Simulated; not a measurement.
## Single-point calculation of ScWAs3

System: ScWAs3 (I4mm, 5 atoms in the cell).
Method: DFT, r2SCAN+rVV10, plane waves, PAW, no spin polarisation.

The structure was built on a prototype by a generator; it need not be a known phase. The geometry comes from this level: r2scan-rvv10. Figures and captions count atoms from 1; the log counts them from 0 in places.

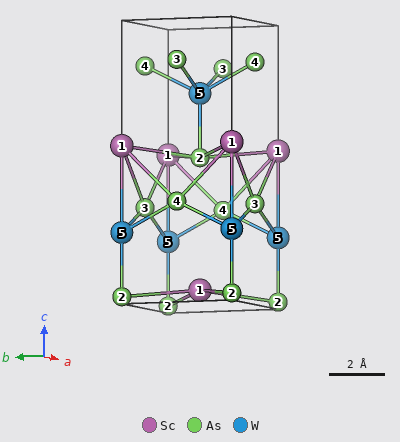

Fig. 1: The structure as given in the input (ball-and-stick view of the cell 2 times as large as that of the calculation, set on its symmetry axes, seen at an oblique angle; atoms are numbered from 1 in the order of the input). An atom can appear more than once, as a periodic image.

Summary:

- outcome: converged
- space group (tolerance 0.01 Å): I4mm (107)
- electrons treated: 70
- free energy: −27124.8123 eV
- Fermi energy: 13.494 eV
- band gap: none (metallic)
- pressure: −0.05 GPa
- largest force (length of the vector): 0.063 eV/Å
- hardware: 2 threads of Arm Neoverse V2, 24 GiB of memory available, shared host
- wall time: 51 s (CPU time 1.7 min)
- peak memory: 1.1 GiB

Spin–orbit coupling is left out, which matters for W.

Input file:
```yaml
crystal:
  lattice:
    - [-2.1846222565, 2.1846222565, 5.2095807879]
    - [2.1846222565, -2.1846222565, 5.2095807879]
    - [2.1846222565, 2.1846222565, -5.2095807879]
  atoms:
    - { symbol: Sc, position: [0.5576559333, 0.5576559333, 0.0] }
    - { symbol: As, position: [0.0251092819, 0.0251092819, 0.0] }
    - { symbol: As, position: [0.3556086843, 0.8556086843, 0.5] }
    - { symbol: As, position: [0.8556086843, 0.3556086843, 0.5] }
    - { symbol: W, position: [0.2517163963, 0.2517163963, 0.0] }
kpoints:
  mp_grid: { grid: [10, 10, 10] }
  band_path:
    path:
      - [0.0, 0.0, 0.0]
      - [0.0, 0.0, 0.5]
      - [0.25, 0.25, 0.25]
      - [0.0, 0.5, 0.0]
      - [0.5, 0.5, -0.5]
      - [0.2939629839, 0.7060370161, -0.2939629839]
      - [-0.2939629839, 0.2939629839, 0.2939629839]
      - [-0.0879259678, 0.0879259678, 0.5]
      - [0.5, 0.5, -0.0879259678]
    npoints: 1
hamiltonian:
  xc: r2scan
  dispersion: rvv10
scf:
  occupations: { method: fermi_dirac, width: 0.03 }
  n_extra_bands: 5
output:
  forces: true
  stress: true
  eigenvalues: true
```

Run as:
```bash
dft run input.yaml --threads 2 --pin off --max-ram 2211MiB --backend cpu --events-out ev --progress --plain --runs-dir out
```

What the program printed:
```
scf.n_extra_bands = 5 over 35 filled bands (N_el = 70.0): the run solves 40 bands
Engine: dft, aarch64-unknown-linux-gnu
Pseudopotentials: kind: paw
Pseudopotential: Sc, paw, valence charge 11, recommended cutoff 500 eV (meta_gga), Sc.paw
Pseudopotential: As, paw, valence charge 15, recommended cutoff 500 eV (meta_gga), As.paw
Pseudopotential: W, paw, valence charge 14, recommended cutoff 500 eV (meta_gga), W.paw
Functional definition: r2SCAN+rVV10
  parameter k0 = 0.174
  parameter k1 = 0.065
  parameter a1 = 4.9479
  exchange = r2scan_x(k0 = k0, k1 = k1, a1 = a1)
  correlation = r2scan_c + rvv10(11.95, 0.0093)
Crystal: 5 atoms, lattice volume = 99.452 Å³
Basis set: ecut = 500 eV, 2499 PW (Γ), exchange–correlation on 200×200×200 points (64 copies of the dense FFT grid, shifted against one another)
Bands: 40, of which v1, the nominal top of the filled ones, is band 35 counted from 1 (34 counted from 0)
Symmetry: 8 space group operations
Space group: I4mm (ITA 107), of the structure as read, at distance tolerance 4.6e-5 Å
k-points: 102 of 1000 (time reversal used)
Non-local potential: Sc, projectors of the file, l = 0: 3, l = 1: 2, l = 2: 3, l = 3: 1
Non-local potential: As, projectors of the file, l = 0: 2, l = 1: 2, l = 2: 3, l = 3: 1
Non-local potential: W, projectors of the file, l = 0: 3, l = 1: 2, l = 2: 2, l = 3: 1
PAW form: soft (Blöchl's): semilocal exchange-correlation on the pseudo side does not see the compensation charge
rVV10 density: all electrons in the spheres
PAW frozen core: Sc, regenerated for the run's functional (the file was generated under x = pbe(κ = 0.804, μ = 0.2195149727645171), c = pbe(β = 0.06672455060314922))
PAW frozen core: As, regenerated for the run's functional (the file was generated under x = pbe(κ = 0.804, μ = 0.2195149727645171), c = pbe(β = 0.06672455060314922))
PAW frozen core: W, regenerated for the run's functional (the file was generated under x = pbe(κ = 0.804, μ = 0.2195149727645171), c = pbe(β = 0.06672455060314922))
PAW one-centre angular grid: Sc, 590 points (default); XC on 160 Gauss nodes
PAW one-centre angular grid: As, 590 points (default); XC on 160 Gauss nodes
PAW one-centre angular grid: W, 590 points (default); XC on 160 Gauss nodes
Initial density: superposition of atomic densities (neutral atoms: chi_scale 0, normalization atom), corrected by the library's trained network
Initial wavefunctions: pseudopotential atomic-orbital guess
Functional: x = r2scan, c = r2scan + rvv10(b = 11.95, C = 0.0093); τ floored in thin density (d = 2e-4 eV/Å³)
SCF iter   1: F=—  HF=-27124.806526 eV  |F-HF|=—  |Δ(HF+E_count)|=         —  Δρ=1.71e-2  dr2=6.38e-1  dr2_τ=1.07e-1  ethr=1.77e-3  ⟨swp⟩=6.2  Hψ=13896  notcnv=0
preconditioner: auto → Kerker (q_TF=auto, 2.573 Å⁻¹)  [metal: Δε(μ)=0.016 eV  Ē_g=7.063 eV  σ=0.030 eV  W_gap=0.13  n_scr=32 (ndim 8)  ℏωp=18.2 eV  f_vac=0.000  D(μ)=0.97/eV (n_scr^D=2)]
SCF iter   2: F=—  HF=-27124.800505 eV  |F-HF|=—  |Δ(HF+E_count)|=   6.02e-3  Δρ=5.45e-3  dr2=2.89e-2  dr2_τ=1.80e-2  ethr=9.12e-4  ⟨swp⟩=3.0  Hψ=5763  notcnv=0  defer=12
SCF iter   3: F=—  HF=-27124.809238 eV  |F-HF|=—  |Δ(HF+E_count)|=   8.73e-3  Δρ=3.50e-3  dr2=1.33e-2  dr2_τ=4.66e-4  ethr=4.13e-5  ⟨swp⟩=2.1  Hψ=5281  notcnv=0  defer=12
SCF iter   4: F=—  HF=-27124.812225 eV  |F-HF|=—  |Δ(HF+E_count)|=   2.99e-3  Δρ=9.07e-4  dr2=1.13e-3  dr2_τ=1.86e-4  ethr=1.91e-5  ⟨swp⟩=2.3  Hψ=5753  notcnv=0  defer=12
SCF iter   5: F=—  HF=-27124.812261 eV  |F-HF|=—  |Δ(HF+E_count)|=   3.67e-5  Δρ=3.77e-4  dr2=1.88e-4  dr2_τ=5.76e-6  ethr=1.62e-6  ⟨swp⟩=2.0  Hψ=7132  notcnv=0  defer=12
SCF iter   6: F=—  HF=-27124.812331 eV  |F-HF|=—  |Δ(HF+E_count)|=   7.02e-5  Δρ=1.43e-4  dr2=5.55e-5  dr2_τ=2.71e-6  ethr=2.69e-7  ⟨swp⟩=2.0  Hψ=7129  notcnv=0  defer=12
SCF iter   7: F=—  HF=-27124.812304 eV  |F-HF|=—  |Δ(HF+E_count)|=   2.79e-5  Δρ=6.49e-5  dr2=1.17e-5  dr2_τ=1.37e-7  ethr=7.92e-8  ⟨swp⟩=2.0  Hψ=7134  notcnv=0  defer=12
SCF iter   8: F=—  HF=-27124.812304 eV  |F-HF|=—  |Δ(HF+E_count)|=   8.86e-7  Δρ=2.52e-5  dr2=1.50e-6  dr2_τ=4.50e-8  ethr=1.68e-8  ⟨swp⟩=2.0  Hψ=5190  notcnv=0  defer=12
SCF iter   9: F=—  HF=-27124.812304 eV  |F-HF|=—  |Δ(HF+E_count)|=   4.74e-8  Δρ=7.28e-6  dr2=1.14e-7  dr2_τ=1.84e-9  ethr=2.15e-9  ⟨swp⟩=2.5  Hψ=6496  notcnv=0  defer=12
SCF iter  10: F=-27124.812304 eV  HF=-27124.812304 eV  |F-HF|=2.74e-8  |Δ(HF+E_count)|=   1.58e-9  Δρ=3.97e-6  dr2=2.95e-8  dr2_τ=4.91e-10  ethr=1.43e-10  ⟨swp⟩=4.7  Hψ=13833  notcnv=0
SCF 1 converged in 10 iterations: F = -27124.812304 eV  dr2 = 2.95e-8
  greatest PAW one-centre occupation: 0.999 electrons in one spin orbital (limit 2), on the As atom at site 3 (counted from 0), in its partial waves of l = 2
```

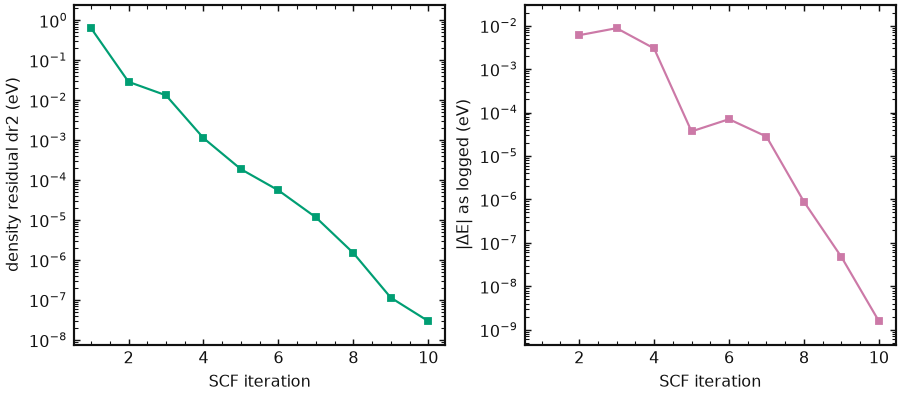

Fig. 2: Convergence of the self-consistent field: density residual dr2 and size of the energy change against the SCF iteration. The residual falls at every step.

```
NSCF: frozen V_eff on 9 k-points
SCF converged after 10 iterations
Free energy (F): -27124.812304 eV
Harris-Foulkes:  -27124.812304 eV  (|F-HF|=2.74e-8)
Internal energy: -27124.808910 eV  (E = F + TS)
E sigma→0 (E₀):  -27124.810607 eV
Entropy (-TS):   -0.003395 eV (-0.679 meV/atom)
Fermi energy:    13.493747 eV
--- Per-component energies (eV) ---
  E_band       = -993.496982
  E_kinetic    = 1025.028417
  E_local      = -6882.756300  (includes V_loc(G=0)·N_el)
  E_nonlocal   = -1924.526924
  E_hartree    = 3503.087597
  E_xc         = -566.509791
  E_vxc        = -657.004250  (∫ρ·V_xc dr)
  E_paw        = -15102.034909  (= ΣΔE_a)
  E_vpaw       = 402.841877  (= ΣTr[D̂ρ^β])
  E_aug_tail   = -0.000037  (compensation charges beyond the density's cutoff)
  E_vtau       = 36.740901  (kinetic-family band-sum trace: ∫τ·v_τ [+ j·A + Jᵃ·Aᵃ] dr)
  E_ewald      = -7171.898299
  E_core_change = -5.198664  (= ΣΔE_core)
  E_smearing   = -0.003395  (= −TS)
  E_closure    = 0.000000  (closes the sum)
  Σ components = -27124.812304   (vs F -27124.812304, Δ=0.00e0)
--- Forces (eV/Å), atoms counted from 1 ---
  atom   1  Sc     0.00000000    -0.00000000     0.06328323
  atom   2  As    -0.00000000    -0.00000000    -0.02194769
  atom   3  As    -0.00000000    -0.00000000    -0.03735373
  atom   4  As    -0.00000000     0.00000000    -0.03735373
  atom   5  W      0.00000000     0.00000000     0.03342215
  max |Σ_I F_I| component: 5.02e-5 eV/Å
--- Stress (GPa, compression-positive) ---
       -0.048456       0.000000       0.000000
        0.000000      -0.048456       0.000000
        0.000000       0.000000      -0.046128
  P = ⅓ Tr σ = -0.0477 GPa (-0.477 kbar)
--- Band table (eV; the first three rows and the last of 102) ---
  k-point 0: bands = ["-62.4200", "-39.8200", "-26.2256", "-26.2019", "-26.2019", "-23.8305", "-23.8211", "-23.7946", "-23.7946", "-23.7890", "-23.7431", "-23.6606", "-23.6580", "-23.6492", "-23.6492", "-23.4887", "-23.4826", "-23.4324", "-23.4324", "-23.4123", "-17.4645", "-17.4645", "-17.3697", "-1.7787", "2.5532", "2.6770", "7.2405", "7.2405", "7.5995", "9.5201", "10.3105", "11.5712", "11.5712", "12.2156", "12.5827", "12.5827", "13.3125", "14.2465", "14.6506", "14.6506"]
  k-point 1: bands = ["-62.4200", "-39.8200", "-26.2244", "-26.2028", "-26.2021", "-23.8292", "-23.8208", "-23.7950", "-23.7942", "-23.7866", "-23.7451", "-23.6629", "-23.6590", "-23.6508", "-23.6489", "-23.4888", "-23.4825", "-23.4326", "-23.4324", "-23.4126", "-17.4654", "-17.4654", "-17.3694", "-1.6341", "2.4619", "2.5618", "6.9581", "7.4670", "7.7837", "9.6485", "10.3689", "10.8161", "11.4978", "11.6398", "12.6532", "12.9957", "13.8943", "14.5153", "14.5991", "14.6062"]
  k-point 2: bands = ["-62.4199", "-39.8198", "-26.2212", "-26.2051", "-26.2026", "-23.8261", "-23.8201", "-23.7960", "-23.7932", "-23.7800", "-23.7501", "-23.6675", "-23.6631", "-23.6537", "-23.6497", "-23.4888", "-23.4821", "-23.4332", "-23.4326", "-23.4131", "-17.4677", "-17.4676", "-17.3687", "-1.2130", "2.0024", "2.5277", "6.5622", "7.8174", "7.9892", "9.6100", "10.0807", "10.1981", "10.9784", "11.9043", "12.8128", "13.2349", "14.4630", "14.5964", "14.6077", "14.9610"]
  k-point 101: bands = ["-62.4200", "-39.8201", "-26.2255", "-26.2019", "-26.2019", "-23.8319", "-23.8211", "-23.7944", "-23.7944", "-23.7890", "-23.7431", "-23.6607", "-23.6570", "-23.6488", "-23.6488", "-23.4887", "-23.4826", "-23.4331", "-23.4331", "-23.4121", "-17.4644", "-17.4644", "-17.3711", "-1.3728", "1.5264", "2.6094", "7.5429", "7.5429", "7.8836", "10.1653", "10.1653", "10.2955", "11.1198", "12.4371", "13.6754", "13.7853", "13.7853", "13.8900", "14.0721", "15.3534"]
```
